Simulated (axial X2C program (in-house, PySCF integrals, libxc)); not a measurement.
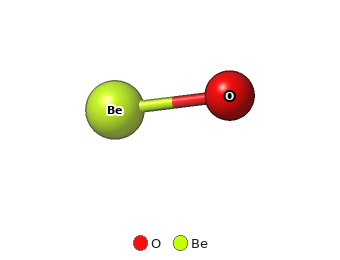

*The molecule at the reference distance of 1.320 Å.*

## Run report: OBe, relativistic diatomic calculation

System: OBe. The reference is closed-shell OBe; the roots are vertical excitation energies. The distance is the PBE0 minimum at charge 0.
Method: EOM-EE-CCSD, two-component X2C with atomic mean-field Coulomb and Gaunt terms, O dyall-av3z, Be dyall-acv3z (cores contracted) (axial X2C program (in-house, PySCF integrals, libxc)).

### The input
```
{"zs": [8, 4], "q": 0, "bas": ["dyall-av3z", "dyall-acv3z"], "r0": 1.47, "eom": "ee", "thr": -2.0, "nmax": 88}
```

The line is the task of a batch: nuclear charges, charge, bases, a first guess of the distance and further settings. This report covers the levels named above. The log is that of the reference distance 1.32 Å.

The run was one of a batch that the task file lists, launched with:
```bash
python <driver script> task.json out
```

### The program's output
```
two-component X2C + atomic mean field  HF
basis functions 124  fitting functions 575  grid points 4346
iter        total energy     max residual
   1        -89.491589496     7.47e-02
   2        -89.501747810     6.94e-03
   3        -89.502097219     7.01e-03
   4        -89.502452606     2.03e-03
   5        -89.502494350     6.32e-04
   6        -89.502508609     2.62e-04
   7        -89.502509310     9.87e-05
   8        -89.502509385     1.01e-05
   9        -89.502509387     2.78e-06
  10        -89.502509387     6.87e-07
converged
one-electron -149.50131353  Coulomb 58.19451397  exact exchange -11.01956290  xc functional 0.00000000  nuclear repulsion 12.82853845  atomic mean-field constant -0.00468538
correlated 8  virtual 208  natural virtual 88  E(MP2) -0.308955528  MP2 remainder -0.019109459
iter   CCSD correlation   residual
   1     -0.267504334   1.76e-01
   2     -0.277865194   1.07e-01
   3     -0.281223745   3.21e-02
   4     -0.282084550   2.04e-02
   5     -0.282103261   1.09e-02
   6     -0.282228821   7.75e-03
   7     -0.282284528   3.68e-03
   8     -0.282259521   1.51e-03
   9     -0.282325218   5.73e-04
  10     -0.282312904   1.97e-04
  11     -0.282314852   8.78e-05
  12     -0.282315424   4.63e-05
  13     -0.282315561   3.16e-05
  14     -0.282315486   2.42e-05
  15     -0.282315529   1.92e-05
  16     -0.282315615   1.16e-05
  17     -0.282315558   4.94e-06
  18     -0.282315549   2.51e-06
(T) -0.014347656283163238  T1 0.0587  D1 0.1016  max T2 0.044
EOM-EE-CCSD roots
2*Omega      energy/Eh   energy/eV  one-particle weight
    0       0.05043748      1.3725      0.920
    0       0.05044072      1.3726      0.920
    0       0.08669286      2.3590      0.920
    0       0.10381702      2.8250      0.900
    0       0.19189823      5.2218      0.942
    2       0.05021413      1.3664      0.920
    2       0.05743605      1.5629      0.906
    2       0.08669310      2.3590      0.920
    2       0.19193611      5.2228      0.942
    4       0.05000288      1.3606      0.920
    4       0.20674426      5.6258      0.932
    4       0.21956237      5.9746      0.911
    6       0.20489369      5.5754      0.933
```

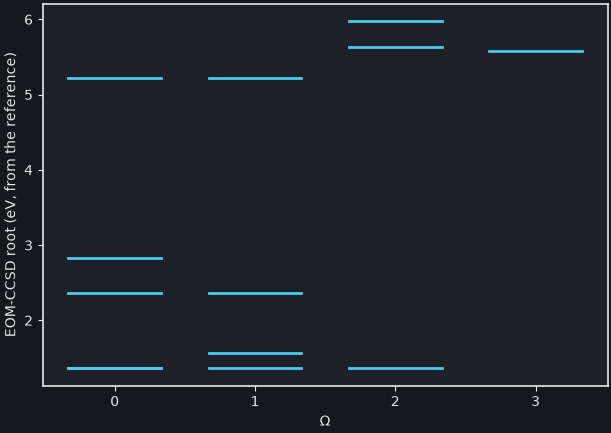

*EOM-CCSD roots by Ω at 1.32 Å.*

The lowest has Ω = 2 and lies at 1.361 eV, with one-particle weight 0.92.

### Results in brief

- outcome: converged
- HF energy of the reference OBe: −89.50251 hartree
- MP2 energy of the reference OBe: −89.81146 hartree
- CCSD energy of the reference OBe (with the MP2 share of the virtual spinors left out of the coupled-cluster step): −89.80393 hartree
- CCSD(T) energy of the reference OBe: −89.81828 hartree
- T1 diagnostic (spinor form; for a closed shell √2 times the usual value): 0.059
- hardware: 1 thread of Arm Neoverse V1, 24 GiB of memory available, shared host
- wall time: 15 s
- peak memory: 0.53 GiB
